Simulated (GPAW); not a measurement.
**Property calculation of BHCl2O**

- system: BHCl2O, SMILES OB(Cl)Cl
- method: RPBE/dzp, RKS, scalar-relativistic datasets (GPAW 26.7.0)

The geometry comes from this level: GFN2-xTB.

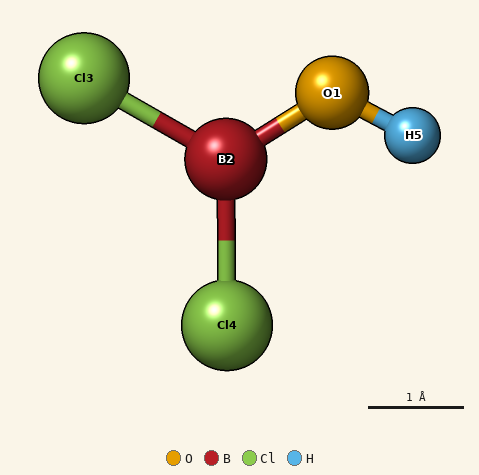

*The input geometry (ball-and-stick view, seen on its broad side; atoms are numbered from 1 in the order of the input).*

Bond lengths as drawn: B–Cl 1.72 to 1.75 Å, B–O 1.33 Å and H–O 0.96 Å.

Input (sp.py)
```python
import numpy as np
from ase import Atoms
from ase.units import Debye
from gpaw import GPAW

molecule = Atoms("OBClClH",
    positions=[[  0.734070,   0.667880,   0.374660],
               [ -0.149520,  -0.276190,   0.072040],
               [ -0.342910,  -1.590760,   1.164770],
               [ -1.104110,  -0.212130,  -1.393790],
               [  0.862470,   1.411210,  -0.217680]])
molecule.center(vacuum=4.5)

dft = GPAW(mode="lcao",
           basis="dzp",
           xc="RPBE",
           h=0.22,
           maxiter=100,
           symmetry="off",
           txt="-")
molecule.calc = dft

energy = molecule.get_potential_energy()
print(f"Energy: {energy:.5f} eV")
forces = molecule.get_forces()
print("Forces (eV/Ang)")
for symbol, f in zip(molecule.symbols, forces):
    print(f'{symbol:2} {f[0]:9.4f} {f[1]:9.4f} {f[2]:9.4f}')
dipole = molecule.get_dipole_moment() / Debye
print(f"Dipole                  {np.linalg.norm(dipole):.3f} D")
homo, lumo = dft.get_homo_lumo()
print(f"HOMO = {homo:.3f} eV")
print(f"LUMO: {lumo:.3f} eV")
print(f"Gap                     {lumo - homo:.3f} eV")
```

Launch command:
```bash
python3 -u sp.py | tee sp.out
```

What the program printed
```
__  _  _
 | _ |_)|_||  |
 |__||  | ||/\| - 26.7.0

units:  Angstrom and eV
cores:  1
OpenMP: False

Versions:
  Python: 3.12.14
  ASE:    3.29.0
  Numpy:  2.5.5
  Scipy:  1.18.1
  Libxc:  7.0.0

        _gpaw.cpython-312-aarch64-linux-gnu.so

Input parameters:
  mode=LCAO(),
  basis={'default': 'dzp'},
  h=0.22,
  maxiter=100,
  symmetry=Symmetry(point_group=False, time_reversal=False),
  xc=XC(name='RPBE')
        .--------------------------.
       /|                          |
      / |                          |
     /  |                          |
    /   |                          |
   /    |                          |
  /     |                          |
 *      |                          |
 |      |                          |
 |      |            O             |
 |      |        Cl  H             |
 |      |                          |
 |      |       Cl                 |
 |      |                          |
 |      .--------------------------.
 |     /                          /
 |    /                          /
 |   /                          /
 |  /                          /
 | /                          /
 |/                          /
 *--------------------------*

Atoms  # Å, Bohr magnetons
|   | symbol |        x |        y |        z |    initial magnetic moments |
|---|--------|----------|----------|----------|-----------------------------|
| 0 |      O | 6.338180 | 6.758640 | 6.268450 | ( 0.0000,  0.0000,  0.0000) |
| 1 |      B | 5.454590 | 5.814570 | 5.965830 | ( 0.0000,  0.0000,  0.0000) |
| 2 |     Cl | 5.261200 | 4.500000 | 7.058560 | ( 0.0000,  0.0000,  0.0000) |
| 3 |     Cl | 4.500000 | 5.878630 | 4.500000 | ( 0.0000,  0.0000,  0.0000) |
| 4 |      H | 6.466580 | 7.501970 | 5.676110 | ( 0.0000,  0.0000,  0.0000) |

Unit cell  # Å
| periodic |         x |         y |         z |   lengths |    angles |
|----------|-----------|-----------|-----------|-----------|-----------|
|       no | 10.966580 |  0.000000 |  0.000000 | 10.966580 | 90.000000 |
|       no |  0.000000 | 12.001970 |  0.000000 | 12.001970 | 90.000000 |
|       no |  0.000000 |  0.000000 | 11.558560 | 11.558560 | 90.000000 |

Number of symmetries: 1
Symmetry operations  # r_c * U_cc + t_c -> r_c
|   | kind |            matrix            |
|---|------|------------------------------|
| 0 |  E   |  1, 0, 0,  0, 1, 0,  0, 0, 1 |

BZ-sampling:
  Number of BZ points: 1
  Number of IBZ points: 1

  Monkhorst-Pack size: [1, 1, 1]
  Monkhorst-Pack shift: [0, 0, 0]

K-points  # in reciprocal-cell coordinates
|   |                                coordinates |     weight |
|---|--------------------------------------------|------------|
| 0 | (  0.00000000,   0.00000000,   0.00000000) | 1.00000000 |

basis functions: 57
Spin-components: 1 (collinear spins)
Bands:           17
Projectors:      23
Spin-degeneracy: 2
Datatype:        <class 'float'>

  Storage: CPU
  Wave functions: 7_752 bytes (7_752 per core)

Parallelization:
  kpt:    1
  domain: 1
  band:   1

Density:
  Valence electrons: 24.0
  Components: 1
  Grid points: [48 56 52]
  Charge: 0.0  # |e|

Potential:
  Grid points: [48 56 52]

species:
  O:
    name:    Oxygen
    Z:       8.0
    valence: 6
    core:    2
    charge:  0.0  # [|e|]
    file:    O.RPBE.gz
    compensation charges:
      type: gauss
      rc: 0.21  # [Å]
      lmax: 2
    cutoffs:
      filter: 1.17  # [Å]
      core: 0.83  # [Å]
    projectors
    | kind |    occ | energy [eV] | rcut [Å] |
    |------|--------|-------------|----------|
    |   2s |  2.000 |     -24.041 |    0.688 |
    |   2p |  4.000 |      -8.984 |    0.598 |
    |    s |        |       3.170 |    0.688 |
    |    p |        |      18.228 |    0.598 |
    |    d |        |       0.000 |    0.619 |

    LCAO basis set for O:
      Name: dzp
      File: O.dzp.basis.gz
      Number of radial functions: 5
      Number of spherical harmonics: 13
        l=0, rc=4.3438 Bohr: 2s-sz confined orbital
        l=1, rc=5.3906 Bohr: 2p-sz confined orbital
        l=0, rc=2.2969 Bohr: 2s-dz split-valence wave
        l=1, rc=2.8906 Bohr: 2p-dz split-valence wave
        l=2, rc=5.3906 Bohr: d-type Gaussian polarization
      Number of RI-basis functions 0

  B:
    name:    Boron
    Z:       5.0
    valence: 3
    core:    2
    charge:  0.0  # [|e|]
    file:    B.RPBE.gz
    compensation charges:
      type: gauss
      rc: 0.20  # [Å]
      lmax: 2
    cutoffs:
      filter: 1.14  # [Å]
      core: 1.38  # [Å]
    projectors
    | kind |    occ | energy [eV] | rcut [Å] |
    |------|--------|-------------|----------|
    |   2s |  2.000 |      -9.489 |    0.635 |
    |   2p |  1.000 |      -3.587 |    0.635 |
    |    s |        |      17.723 |    0.635 |
    |    p |        |      23.625 |    0.635 |
    |    d |        |       0.000 |    0.635 |

    LCAO basis set for B:
      Name: dzp
      File: B.dzp.basis.gz
      Number of radial functions: 5
      Number of spherical harmonics: 13
        l=0, rc=6.6719 Bohr: 2s-sz confined orbital
        l=1, rc=8.2188 Bohr: 2p-sz confined orbital
        l=0, rc=3.7500 Bohr: 2s-dz split-valence wave
        l=1, rc=4.6094 Bohr: 2p-dz split-valence wave
        l=2, rc=8.2188 Bohr: d-type Gaussian polarization
      Number of RI-basis functions 0

  Cl:
    name:    Chlorine
    Z:       17.0
    valence: 7
    core:    10
    charge:  0.0  # [|e|]
    file:    Cl.RPBE.gz
    compensation charges:
      type: gauss
      rc: 0.25  # [Å]
      lmax: 2
    cutoffs:
      filter: 1.40  # [Å]
      core: 1.49  # [Å]
    projectors
    | kind |    occ | energy [eV] | rcut [Å] |
    |------|--------|-------------|----------|
    |   3s |  2.000 |     -20.687 |    0.794 |
    |   3p |  5.000 |      -8.572 |    0.794 |
    |    s |        |       6.524 |    0.794 |
    |    p |        |      18.639 |    0.794 |
    |    d |        |       0.000 |    0.794 |

    LCAO basis set for Cl:
      Name: dzp
      File: Cl.dzp.basis.gz
      Number of radial functions: 5
      Number of spherical harmonics: 13
        l=0, rc=5.1719 Bohr: 3s-sz confined orbital
        l=1, rc=6.2656 Bohr: 3p-sz confined orbital
        l=0, rc=2.8281 Bohr: 3s-dz split-valence wave
        l=1, rc=3.5156 Bohr: 3p-dz split-valence wave
        l=2, rc=6.2656 Bohr: d-type Gaussian polarization
      Number of RI-basis functions 0

  H:
    name:    Hydrogen
    Z:       1.0
    valence: 1
    core:    0
    charge:  0.0  # [|e|]
    file:    H.RPBE.gz
    compensation charges:
      type: gauss
      rc: 0.15  # [Å]
      lmax: 2
    cutoffs:
      filter: 0.85  # [Å]
      core: 0.53  # [Å]
    projectors
    | kind |    occ | energy [eV] | rcut [Å] |
    |------|--------|-------------|----------|
    |   1s |  1.000 |      -6.572 |    0.476 |
    |    s |        |      20.639 |    0.476 |
    |    p |        |       0.000 |    0.476 |

    LCAO basis set for H:
      Name: dzp
      File: H.dzp.basis.gz
      Number of radial functions: 3
      Number of spherical harmonics: 5
        l=0, rc=6.4219 Bohr: 1s-sz confined orbital
        l=0, rc=3.6094 Bohr: 1s-dz split-valence wave
        l=1, rc=6.4219 Bohr: p-type Gaussian polarization
      Number of RI-basis functions 0

Reference energy: -27844.464194  # eV

eigensolver:
  <gpaw.new.lcao.eigensolver.LCAOEigensolver object at 0xfb19d52f12b0>
density mixing:
  MSR1-Mixer
  Pratt-step length: 0.05
  Maximum mixing coefficient: 0.75
  Old densities: 10
  SVD Regularization: 0.005
  Good broyden scale: 1.0
  Trust region scale: 1.0
  Backstep threshold: 4.0
  History deletion threshold: 6.0
  Fourier metric: weight=20.0, sigma=0.015

occupation numbers:
  # Zero width

FastPoissonSolver using
    Stencil: 6*3+1=19 point O(h^6) finite-difference Laplacian
    FFT axes: []
    FST axes: [np.int64(0), np.int64(2), np.int64(1)]

xc functional:
  name: RPBE with 2 nearest neighbor stencil
interpolation: tri-quintic # 5. degree polynomial

        .--------------------------.
       /|                          |
      / |                          |
     /  |                          |
    /   |                          |
   /    |                          |
  /     |                          |
 *      |                          |
 |      |                          |
 |      |            O             |
 |      |        Cl  H             |
 |      |                          |
 |      |       Cl                 |
 |      |                          |
 |      .--------------------------.
 |     /                          /
 |    /                          /
 |   /                          /
 |  /                          /
 | /                          /
 |/                          /
 *--------------------------*

Atoms  # Å, Bohr magnetons
|   | symbol |        x |        y |        z |    initial magnetic moments |
|---|--------|----------|----------|----------|-----------------------------|
| 0 |      O | 6.338180 | 6.758640 | 6.268450 | ( 0.0000,  0.0000,  0.0000) |
| 1 |      B | 5.454590 | 5.814570 | 5.965830 | ( 0.0000,  0.0000,  0.0000) |
| 2 |     Cl | 5.261200 | 4.500000 | 7.058560 | ( 0.0000,  0.0000,  0.0000) |
| 3 |     Cl | 4.500000 | 5.878630 | 4.500000 | ( 0.0000,  0.0000,  0.0000) |
| 4 |      H | 6.466580 | 7.501970 | 5.676110 | ( 0.0000,  0.0000,  0.0000) |

Unit cell  # Å
| periodic |         x |         y |         z |   lengths |    angles |
|----------|-----------|-----------|-----------|-----------|-----------|
|       no | 10.966580 |  0.000000 |  0.000000 | 10.966580 | 90.000000 |
|       no |  0.000000 | 12.001970 |  0.000000 | 12.001970 | 90.000000 |
|       no |  0.000000 |  0.000000 | 11.558560 | 11.558560 | 90.000000 |

Number of symmetries: 1
Symmetry operations  # r_c * U_cc + t_c -> r_c
|   | kind |            matrix            |
|---|------|------------------------------|
| 0 |  E   |  1, 0, 0,  0, 1, 0,  0, 0, 1 |

BZ-sampling:
  Number of BZ points: 1
  Number of IBZ points: 1

  Monkhorst-Pack size: [1, 1, 1]
  Monkhorst-Pack shift: [0, 0, 0]

K-points  # in reciprocal-cell coordinates
|   |                                coordinates |     weight |
|---|--------------------------------------------|------------|
| 0 | (  0.00000000,   0.00000000,   0.00000000) | 1.00000000 |

basis functions: 57
Spin-components: 1 (collinear spins)
Bands:           17
Projectors:      23
Spin-degeneracy: 2
Datatype:        <class 'float'>

  Storage: CPU
  Wave functions: 7_752 bytes (7_752 per core)

Parallelization:
  kpt:    1
  domain: 1
  band:   1

Density:
  Valence electrons: 24.0
  Components: 1
  Grid points: [48 56 52]
  Charge: 0.0  # |e|

Potential:
  Grid points: [48 56 52]

species:
  O:
    name:    Oxygen
    Z:       8.0
    valence: 6
    core:    2
    charge:  0.0  # [|e|]
    file:    O.RPBE.gz
    compensation charges:
      type: gauss
      rc: 0.21  # [Å]
      lmax: 2
    cutoffs:
      filter: 1.17  # [Å]
      core: 0.83  # [Å]
    projectors
    | kind |    occ | energy [eV] | rcut [Å] |
    |------|--------|-------------|----------|
    |   2s |  2.000 |     -24.041 |    0.688 |
    |   2p |  4.000 |      -8.984 |    0.598 |
    |    s |        |       3.170 |    0.688 |
    |    p |        |      18.228 |    0.598 |
    |    d |        |       0.000 |    0.619 |

    LCAO basis set for O:
      Name: dzp
      File: O.dzp.basis.gz
      Number of radial functions: 5
      Number of spherical harmonics: 13
        l=0, rc=4.3438 Bohr: 2s-sz confined orbital
        l=1, rc=5.3906 Bohr: 2p-sz confined orbital
        l=0, rc=2.2969 Bohr: 2s-dz split-valence wave
        l=1, rc=2.8906 Bohr: 2p-dz split-valence wave
        l=2, rc=5.3906 Bohr: d-type Gaussian polarization
      Number of RI-basis functions 0

  B:
    name:    Boron
    Z:       5.0
    valence: 3
    core:    2
    charge:  0.0  # [|e|]
    file:    B.RPBE.gz
    compensation charges:
      type: gauss
      rc: 0.20  # [Å]
      lmax: 2
    cutoffs:
      filter: 1.14  # [Å]
      core: 1.38  # [Å]
    projectors
    | kind |    occ | energy [eV] | rcut [Å] |
    |------|--------|-------------|----------|
    |   2s |  2.000 |      -9.489 |    0.635 |
    |   2p |  1.000 |      -3.587 |    0.635 |
    |    s |        |      17.723 |    0.635 |
    |    p |        |      23.625 |    0.635 |
    |    d |        |       0.000 |    0.635 |

    LCAO basis set for B:
      Name: dzp
      File: B.dzp.basis.gz
      Number of radial functions: 5
      Number of spherical harmonics: 13
        l=0, rc=6.6719 Bohr: 2s-sz confined orbital
        l=1, rc=8.2188 Bohr: 2p-sz confined orbital
        l=0, rc=3.7500 Bohr: 2s-dz split-valence wave
        l=1, rc=4.6094 Bohr: 2p-dz split-valence wave
        l=2, rc=8.2188 Bohr: d-type Gaussian polarization
      Number of RI-basis functions 0

  Cl:
    name:    Chlorine
    Z:       17.0
    valence: 7
    core:    10
    charge:  0.0  # [|e|]
    file:    Cl.RPBE.gz
    compensation charges:
      type: gauss
      rc: 0.25  # [Å]
      lmax: 2
    cutoffs:
      filter: 1.40  # [Å]
      core: 1.49  # [Å]
    projectors
    | kind |    occ | energy [eV] | rcut [Å] |
    |------|--------|-------------|----------|
    |   3s |  2.000 |     -20.687 |    0.794 |
    |   3p |  5.000 |      -8.572 |    0.794 |
    |    s |        |       6.524 |    0.794 |
    |    p |        |      18.639 |    0.794 |
    |    d |        |       0.000 |    0.794 |

    LCAO basis set for Cl:
      Name: dzp
      File: Cl.dzp.basis.gz
      Number of radial functions: 5
      Number of spherical harmonics: 13
        l=0, rc=5.1719 Bohr: 3s-sz confined orbital
        l=1, rc=6.2656 Bohr: 3p-sz confined orbital
        l=0, rc=2.8281 Bohr: 3s-dz split-valence wave
        l=1, rc=3.5156 Bohr: 3p-dz split-valence wave
        l=2, rc=6.2656 Bohr: d-type Gaussian polarization
      Number of RI-basis functions 0

  H:
    name:    Hydrogen
    Z:       1.0
    valence: 1
    core:    0
    charge:  0.0  # [|e|]
    file:    H.RPBE.gz
    compensation charges:
      type: gauss
      rc: 0.15  # [Å]
      lmax: 2
    cutoffs:
      filter: 0.85  # [Å]
      core: 0.53  # [Å]
    projectors
    | kind |    occ | energy [eV] | rcut [Å] |
    |------|--------|-------------|----------|
    |   1s |  1.000 |      -6.572 |    0.476 |
    |    s |        |      20.639 |    0.476 |
    |    p |        |       0.000 |    0.476 |

    LCAO basis set for H:
      Name: dzp
      File: H.dzp.basis.gz
      Number of radial functions: 3
      Number of spherical harmonics: 5
        l=0, rc=6.4219 Bohr: 1s-sz confined orbital
        l=0, rc=3.6094 Bohr: 1s-dz split-valence wave
        l=1, rc=6.4219 Bohr: p-type Gaussian polarization
      Number of RI-basis functions 0

Reference energy: -27844.464194  # eV

eigensolver:
  <gpaw.new.lcao.eigensolver.LCAOEigensolver object at 0xfb19d2f94320>
density mixing:
  MSR1-Mixer
  Pratt-step length: 0.05
  Maximum mixing coefficient: 0.75
  Old densities: 10
  SVD Regularization: 0.005
  Good broyden scale: 1.0
  Trust region scale: 1.0
  Backstep threshold: 4.0
  History deletion threshold: 6.0
  Fourier metric: weight=20.0, sigma=0.015

occupation numbers:
  # Zero width

FastPoissonSolver using
    Stencil: 6*3+1=19 point O(h^6) finite-difference Laplacian
    FFT axes: []
    FST axes: [np.int64(0), np.int64(2), np.int64(1)]

xc functional:
  name: RPBE with 2 nearest neighbor stencil
interpolation: tri-quintic # 5. degree polynomial

Initialization done in: 2.299 s

convergence criteria:
- Maximum [total energy] change in last 3 cyles: 0.0005 eV / valence electron
- Maximum integral of absolute [dens]ity change: 0.0001 electrons / valence electron
- Maximum integral of absolute [eigenst]ate change: 4e-08 eV^2 / valence electron
maximum number of iterations: 100

SCF iterations
|iter     |     time |      energy | eigst |  dens |
|---------|----------|-------------|-------|-------|
|iter:   1| 00:00:02 |  -22.318831 |      c|       |
|iter:   2| 00:00:02 |  -22.081740 |      c| -1.03 |
|iter:   3| 00:00:02 |  -21.420763 |      c| -1.07 |
|iter:   4| 00:00:03 |  -21.421504 |      c| -1.55 |
|iter:   5| 00:00:03 |  -21.419825c|      c| -1.89 |
|iter:   6| 00:00:03 |  -21.419758c|      c| -2.95 |
|iter:   7| 00:00:04 |  -21.419753c|      c| -3.44 |
|iter:   8| 00:00:04 |  -21.419753c|      c| -3.79 |
|iter:   9| 00:00:04 |  -21.419753c|      c| -4.69c|

Converged in 9 steps
SCF loop duration: 2.553 s (0.284 s/step)
Energy contributions relative to reference atoms: (reference = -27844.464194)

Energy contributions:
  Kinetic:          38.416966
  Coulomb:         -36.758706
  Zero:              1.063685
  External:          0.000000
  Xc:              -24.141699
  Entropy:           0.000000
  Spinorbit:         0.000000
  ----------------------------
  Free energy:     -21.419753
  Extrapolated:    -21.419753

dipole moment: (0.121861, 0.302254, -0.138993)  # |e|*Ang

Fermi level: -3.819
Eigenvalues  # (at kpt = [0.000, 0.000, 0.000])
| band index |      eig [eV] | occ [0-2] |
|------------|---------------|-----------|
|          0 |       -26.478 |     2.000 |
|        ... |               |           |
|          4 |       -11.635 |     2.000 |
|          5 |       -10.761 |     2.000 |
|          6 |        -9.872 |     2.000 |
|          7 |        -8.785 |     2.000 |
|          8 |        -7.841 |     2.000 |
|          9 |        -7.816 |     2.000 |
|         10 |        -7.551 |     2.000 |
|         11 |        -7.030 |     2.000 |
|         12 |        -0.607 |     0.000 |
|         13 |         1.023 |     0.000 |
|         14 |         2.063 |     0.000 |
|         15 |         4.067 |     0.000 |
|         16 |         5.749 |     0.000 |

Gap: 6.424 eV
Transition (v -> c):
  (s=0, k=0, n=11, [0.00, 0.00, 0.00]) -> (s=0, k=0, n=12, [0.00, 0.00, 0.00])
No difference between direct/indirect transitions
vacuum-level: 0.000  # V
Energy: -21.41975 eV

Forces  # eV/Ang
|        x |        y |        z |
|----------|----------|----------|
|  1.14307 |  0.45688 |  1.86331 |  # O    0
| -0.54582 | -0.03311 | -0.75479 |  # B    1
| -0.17012 | -1.22720 |  1.04370 |  # Cl   2
| -0.61373 |  0.05672 | -0.99504 |  # Cl   3
| -0.15997 |  0.72635 | -0.88329 |  # H    4

Force computation time: 0.082  # s
Forces (eV/Ang)
O     1.1431    0.4569    1.8633
B    -0.5458   -0.0331   -0.7548
Cl   -0.1701   -1.2272    1.0437
Cl   -0.6137    0.0567   -0.9950
H    -0.1600    0.7263   -0.8833
Dipole                  1.702 D
HOMO = -7.030 eV
LUMO: -0.607 eV
Gap                     6.424 eV
```

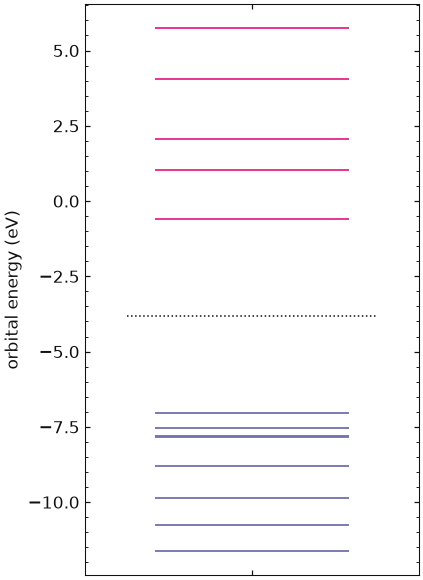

*Orbital energies near the frontier; the dotted line parts filled from empty levels, and levels within 0.02 eV of each other stand side by side.*

Highest filled −7.03 eV, lowest empty −0.61 eV, 6.42 eV apart.

Results in brief

- outcome: converged
- energy relative to the program's reference atoms: −21.4198 eV
- basis functions: 57
- largest force: 2.233 eV/Å
- HOMO: −7.03 eV
- LUMO: −0.61 eV
- dipole moment: 1.70 D
- hardware: 1 thread of Arm Neoverse V2, 24 GiB of memory available, shared host
- wall time: 5.5 s
- peak memory: 0.39 GiB

Remarks

On so coarse a grid the energy depends on the position of the molecule, which gives spurious forces.
